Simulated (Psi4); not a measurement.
## Run report: C4H10Zn, single-point calculation (part 1 of 2)

- system: C4H10Zn
- method: wB97X-D/def2-SVP, UKS (Psi4 1.11)

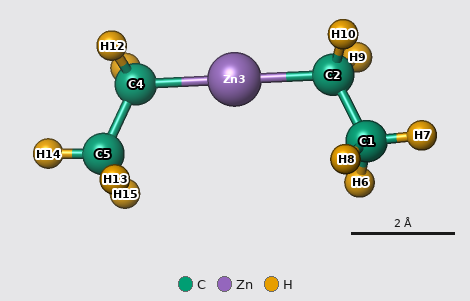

Fig. 1: The structure as given in the input (ball-and-stick view, seen at a tilt; atoms are numbered from 1 in the order of the input). Sticks mark near contacts. Bond lengths as drawn: C–C 1.53 Å, C–H 1.09 to 1.10 Å and C–Zn 1.96 Å.

**Input (job.py)**
```python
import psi4

psi4.set_memory(1600000000)
psi4.set_num_threads(1)
psi4.set_output_file('output.dat', False)

with open('c4h10zn.xyz') as f:
    atoms = ''.join(f.readlines()[2:])
molecule = psi4.geometry('0 1\n' + atoms + 'symmetry c1')

psi4.set_options({
    'basis': 'def2-SVP',
    'reference': 'uks',
    'guess_mix': True,
})

psi4.set_options({'reference': 'uhf', 'stability_analysis': 'follow', 'max_attempts': 5})
psi4.energy('scf')
psi4.set_options({'reference': 'uks', 'stability_analysis': 'none', 'guess': 'read', 'guess_mix': False})

e, wfn = psi4.energy('wb97x-d', return_wfn=True)
print(f'wb97x-d energy: {e:.10f} Eh')
```

**File c4h10zn.xyz**
```
15
C4H10Zn
C      0.121405     1.497672     2.038069
C      0.925135     0.203602     1.909769
Zn     0.407445    -0.962408     0.424589
C     -0.113485    -2.125318    -1.061871
C     -1.271205    -1.614128    -1.919431
H     -0.944405     1.304022     2.188579
H      0.456415     2.107202     2.884729
H      0.206185     2.122212     1.144279
H      0.847905    -0.377358     2.836219
H      1.990935     0.435362     1.799419
H     -0.361655    -3.109598    -0.647861
H      0.771705    -2.287548    -1.687921
H     -0.929610    -0.166540    -2.611560
H     -1.516285    -2.305648    -2.733281
H     -2.184595    -1.476928    -1.333781
```

Hardware: 1 thread of AMD EPYC (Zen 3), 128 GiB of memory available, shared host.

Launch command:
```bash
python job.py
```

**Output**
```
Psi4 1.11 release

   => Loading Basis Set <=

    Name: DEF2-SVP
    Role: ORBITAL
    Keyword: BASIS

         ---------------------------------------------------------
                                   SCF
                              UHF Reference
                        1 Threads,   1525 MiB Core
         ---------------------------------------------------------

  ==> Geometry <==

    Molecular point group: c1
    Full point group: C1

    Geometry (in Angstrom), charge = 0, multiplicity = 1:

       Center              X                  Y                   Z               Mass
    ------------   -----------------  -----------------  -----------------  -----------------
         C           -0.045088092592     2.233432215760     1.705341191181    12.000000000000
         C            0.758641907408     0.939362215760     1.577041191181    12.000000000000
         ZN           0.240951907408    -0.226647784240     0.091861191181    63.929142010000
         C           -0.279978092592    -1.389557784240    -1.394598808819    12.000000000000
         C           -1.437698092592    -0.878367784240    -2.252158808819    12.000000000000
         H           -1.110898092592     2.039782215760     1.855851191181     1.007825032230
         H            0.289921907408     2.842962215760     2.552001191181     1.007825032230
         H            0.039691907408     2.857972215760     0.811551191181     1.007825032230
         H            0.681411907408     0.358402215760     2.503491191181     1.007825032230
         H            1.824441907408     1.171122215760     1.466691191181     1.007825032230
         H           -0.528148092592    -2.373837784240    -0.980588808819     1.007825032230
         H            0.605211907408    -1.551787784240    -2.020648808819     1.007825032230
         H           -1.096103092592     0.569220215760    -2.944287808819     1.007825032230
         H           -1.682778092592    -1.569887784240    -3.066008808819     1.007825032230
         H           -2.351088092592    -0.741167784240    -1.666508808819     1.007825032230

  Running in c1 symmetry.

  Rotational constants: A =      0.27867  B =      0.05064  C =      0.04446 [cm^-1]
  Rotational constants: A =   8354.43686  B =   1518.03009  C =   1332.76468 [MHz]
  Nuclear repulsion =  317.984621779760118

  Charge       = 0
  Multiplicity = 1
  Electrons    = 64
  Nalpha       = 32
  Nbeta        = 32

  ==> Algorithm <==

  SCF Algorithm Type is DF.
  DIIS enabled.
  MOM disabled.
  Fractional occupation disabled.
  Guess Type is SAD.
  Energy threshold   = 1.00e-06
  Density threshold  = 1.00e-06
  Integral threshold = 1.00e-12

  ==> Primary Basis <==

  Basis Set: DEF2-SVP
    Blend: DEF2-SVP
    Number of shells: 65
    Number of basis functions: 137
    Number of Cartesian functions: 146
    Spherical Harmonics?: true
    Max angular momentum: 3

   => Loading Basis Set <=

    Name: (DEF2-SVP AUX)
    Role: JKFIT
    Keyword: DF_BASIS_SCF

  ==> Integral Setup <==

  DFHelper Memory: AOs need 0.104 GiB; user supplied 1.118 GiB.
  SCF_SUBTYPE=INCORE selected. In-core MEM_DF algorithm will be used.
  Using in-core AOs.

  ==> MemDFJK: Density-Fitted J/K Matrices <==

    J tasked:                   Yes
    K tasked:                   Yes
    wK tasked:                   No
    Memory [MiB]:              1144
    Algorithm:                 Core
    Schwarz Cutoff:           1E-12
    Mask sparsity (%):       9.8247
    Fitting Condition:        1E-10

   => Auxiliary Basis Set <=

  Basis Set: (DEF2-SVP AUX)
    Blend: DEF2-UNIVERSAL-JKFIT
    Number of shells: 218
    Number of basis functions: 744
    Number of Cartesian functions: 933
    Spherical Harmonics?: true
    Max angular momentum: 6

  Minimum eigenvalue in the overlap matrix is 3.9403994959E-03.
  Reciprocal condition number of the overlap matrix is 6.6430254124E-04.
    Using symmetric orthogonalization.

  ==> Pre-Iterations <==

  SCF Guess: Superposition of Atomic Densities via on-the-fly atomic UHF (no occupation information).

   -------------------------
    Irrep   Nso     Nmo
   -------------------------
     A        137     137
   -------------------------
    Total     137     137
   -------------------------

  ==> Iterations <==

                           Total Energy        Delta E     RMS |[F,P]|

   @DF-UHF iter SAD: -1929.87892653101881   -1.92988e+03   0.00000e+00
  Mixing beta HOMO/LUMO orbitals (32,33)
   @DF-UHF iter   1: -1932.99019210070355   -3.11127e+00   1.54955e-02 ADIIS/DIIS
   @DF-UHF iter   2: -1914.20180960885500    1.87884e+01   5.87229e-02 ADIIS/DIIS
   @DF-UHF iter   3: -1880.04193697776600    3.41599e+01   4.58006e-02 ADIIS/DIIS
   @DF-UHF iter   4: -1930.48293370128908   -5.04410e+01   1.79092e-02 ADIIS/DIIS
   @DF-UHF iter   5: -1931.51656621198958   -1.03363e+00   1.34161e-02 ADIIS/DIIS
   @DF-UHF iter   6: -1934.47264919340728   -2.95608e+00   3.11225e-03 ADIIS/DIIS
   @DF-UHF iter   7: -1934.61827864333213   -1.45629e-01   7.96814e-04 ADIIS/DIIS
   @DF-UHF iter   8: -1934.62850491566678   -1.02263e-02   2.20895e-04 ADIIS/DIIS
   @DF-UHF iter   9: -1934.62965854014578   -1.15362e-03   9.15073e-05 DIIS
   @DF-UHF iter  10: -1934.62985789695585   -1.99357e-04   2.59080e-05 DIIS
   @DF-UHF iter  11: -1934.62988316439601   -2.52674e-05   8.83542e-06 DIIS
   @DF-UHF iter  12: -1934.62988555939046   -2.39499e-06   2.58706e-06 DIIS
   @DF-UHF iter  13: -1934.62988577207784   -2.12687e-07   9.01611e-07 DIIS
  Energy and wave function converged.

    Wavefunction stable under totally symmetric rotations.
    Lowest totally symmetric eigenvalue: 0.009308
    Lowest UHF->UHF stability eigenvalues:
       A 0.009308

    Stability analysis over.

  ==> Post-Iterations <==

   @Spin Contamination Metric:   6.686678876E-06
   @S^2 Expected:                0.000000000E+00
   @S^2 Observed:                6.686678876E-06
   @S   Expected:                0.000000000E+00
   @S   Observed:                0.000000000E+00

    Orbital Energies [Eh]
    ---------------------

    Alpha Occupied:

       1A   -353.292247     2A    -44.364009     3A    -38.941255
       4A    -38.941097     5A    -38.937270     6A    -11.271408
       7A    -11.213833     8A    -11.198366     9A    -11.190785
      10A     -5.641835    11A     -3.848738    12A     -3.848419
      13A     -3.844571    14A     -0.987481    15A     -0.981863
      16A     -0.823657    17A     -0.802210    18A     -0.794279
      19A     -0.793956    20A     -0.790310    21A     -0.782550
      22A     -0.755175    23A     -0.584060    24A     -0.580895
      25A     -0.559601    26A     -0.549960    27A     -0.503407
      28A     -0.494995    29A     -0.472028    30A     -0.419034
      31A     -0.389684    32A     -0.339123

    Alpha Virtual:

      33A      0.094238    34A      0.150806    35A      0.171703
      36A      0.191938    37A      0.209369    38A      0.244396
      39A      0.248709    40A      0.258011    41A      0.261756
      42A      0.273111    43A      0.286187    44A      0.300599
      45A      0.303879    46A      0.328313    47A      0.409465
      48A      0.425971    49A      0.572650    50A      0.606799
      51A      0.623152    52A      0.628243    53A      0.662950
      54A      0.667720    55A      0.723029    56A      0.747687
      57A      0.786420    58A      0.795149    59A      0.813440
      60A      0.872956    61A      0.887115    62A      0.894800
      63A      0.908001    64A      0.922669    65A      0.934884
      66A      0.937626    67A      0.942533    68A      0.950274
      69A      0.951372    70A      0.958559    71A      0.966920
      72A      1.011657    73A      1.073500    74A      1.182863
      75A      1.250132    76A      1.370924    77A      1.381928
      78A      1.431466    79A      1.463174    80A      1.621512
      81A      1.632792    82A      1.645321    83A      1.654734
      84A      1.664774    85A      1.689989    86A      1.724377
      87A      1.739702    88A      1.768403    89A      1.787266
      90A      1.832477    91A      1.912676    92A      1.990773
      93A      2.020679    94A      2.037732    95A      2.051438
      96A      2.061579    97A      2.078105    98A      2.096784
      99A      2.119812   100A      2.142376   101A      2.155468
     102A      2.172648   103A      2.193868   104A      2.240571
     105A      2.270035   106A      2.284688   107A      2.360350
     108A      2.386847   109A      2.430241   110A      2.489964
     111A      2.545737   112A      2.577674   113A      2.607143
     114A      2.685664   115A      2.729508   116A      2.747390
     117A      2.795230   118A      2.817552   119A      2.869088
     120A      2.916983   121A      2.973135   122A      3.095522
     123A      3.159352   124A      3.210203   125A      3.237373
     126A      3.320794   127A      3.323839   128A      3.349709
     129A      3.380638   130A      3.416365   131A      7.068278
     132A      7.068316   133A      7.075963   134A      7.076565
     135A      7.086181   136A      7.086989   137A      7.099988

    Beta Occupied:

       1A   -353.292247     2A    -44.364009     3A    -38.941256
       4A    -38.941098     5A    -38.937271     6A    -11.271336
       7A    -11.213831     8A    -11.198391     9A    -11.190776
      10A     -5.641835    11A     -3.848740    12A     -3.848420
      13A     -3.844573    14A     -0.987453    15A     -0.981793
      16A     -0.823633    17A     -0.802181    18A     -0.794281
      19A     -0.793957    20A     -0.790312    21A     -0.782535
      22A     -0.755167    23A     -0.584042    24A     -0.580879
      25A     -0.559591    26A     -0.549896    27A     -0.503387
      28A     -0.494989    29A     -0.472026    30A     -0.419084
      31A     -0.389742    32A     -0.339157

    Beta Virtual:

      33A      0.094252    34A      0.150864    35A      0.171708
      36A      0.191947    37A      0.209364    38A      0.244401
      39A      0.248716    40A      0.258018    41A      0.261761
      42A      0.273128    43A      0.286198    44A      0.300603
      45A      0.303886    46A      0.328313    47A      0.409484
      48A      0.425984    49A      0.572656    50A      0.606759
      51A      0.623149    52A      0.628189    53A      0.662952
      54A      0.667605    55A      0.722966    56A      0.747712
      57A      0.786584    58A      0.795156    59A      0.813433
      60A      0.873004    61A      0.887120    62A      0.894816
      63A      0.908015    64A      0.922685    65A      0.934922
      66A      0.937640    67A      0.942540    68A      0.950280
      69A      0.951360    70A      0.958566    71A      0.966927
      72A      1.011675    73A      1.073497    74A      1.182863
      75A      1.250135    76A      1.370940    77A      1.381935
      78A      1.431499    79A      1.463188    80A      1.621518
      81A      1.632785    82A      1.645259    83A      1.654734
      84A      1.664761    85A      1.689974    86A      1.724349
      87A      1.739543    88A      1.768407    89A      1.787226
      90A      1.832476    91A      1.912582    92A      1.990770
      93A      2.020661    94A      2.037714    95A      2.051429
      96A      2.061576    97A      2.078102    98A      2.096790
      99A      2.119827   100A      2.142381   101A      2.155469
     102A      2.172653   103A      2.193869   104A      2.240592
     105A      2.270052   106A      2.284689   107A      2.360364
     108A      2.386835   109A      2.430242   110A      2.489983
     111A      2.545772   112A      2.577684   113A      2.607152
     114A      2.685715   115A      2.729526   116A      2.747402
     117A      2.795235   118A      2.817576   119A      2.869091
     120A      2.916990   121A      2.973159   122A      3.095529
     123A      3.159380   124A      3.210218   125A      3.237377
     126A      3.320797   127A      3.323866   128A      3.349711
     129A      3.380644   130A      3.416368   131A      7.068277
     132A      7.068316   133A      7.075962   134A      7.076564
     135A      7.086179   136A      7.086987   137A      7.099986

    Final Occupation by Irrep:
              A
    DOCC [    32 ]
    SOCC [     0 ]
    NA   [    32 ]
    NB   [    32 ]

  @DF-UHF Final Energy: -1934.62988577207784

   => Energetics <=

    Nuclear Repulsion Energy =            317.9846217797601184
    One-Electron Energy =               -3327.3534449482140190
    Two-Electron Energy =                1074.7389373963758317
    Total Energy =                      -1934.6298857720778415

  UHF NO Occupations:
  HONO-2 :   30  A 2.0000000
  HONO-1 :   31  A 2.0000000
  HONO-0 :   32  A 1.9999967
  LUNO+0 :   33  A 0.0000033
  LUNO+1 :   34  A 0.0000000
  LUNO+2 :   35  A 0.0000000
  LUNO+3 :   36  A 0.0000000

Computation Completed

Properties will be evaluated at   0.000000,   0.000000,   0.000000 [a0]

Properties computed using the SCF density matrix

 Multipole Moments:

 ------------------------------------------------------------------------------------
     Multipole            Electronic (a.u.)      Nuclear  (a.u.)        Total (a.u.)
 ------------------------------------------------------------------------------------

 L = 1.  Multiply by 2.5417464519 to convert [e a0] to [Debye]
 Dipole X            :          4.0865965           -4.0147476            0.0718489
 Dipole Y            :         -4.6306871            4.2189266           -0.4117605
 Dipole Z            :          1.9974657           -1.7364179            0.2610479
 Magnitude           :                                                    0.4928032

 ------------------------------------------------------------------------------------

	total time  =         15 seconds =       0.25 minutes

   => Loading Basis Set <=

    Name: DEF2-SVP
    Role: ORBITAL
    Keyword: BASIS

   => WB97X-D: Empirical Dispersion <=

    Chai and Head-Gordon Dispersion Correction

        s6 =       1.000000
```

Timing: the Psi4 run behind this (15 atoms in its input) took 42 s of wall time on one thread of AMD EPYC 7R43 (Zen 3). The machine was shared with other jobs, which can slow a run.
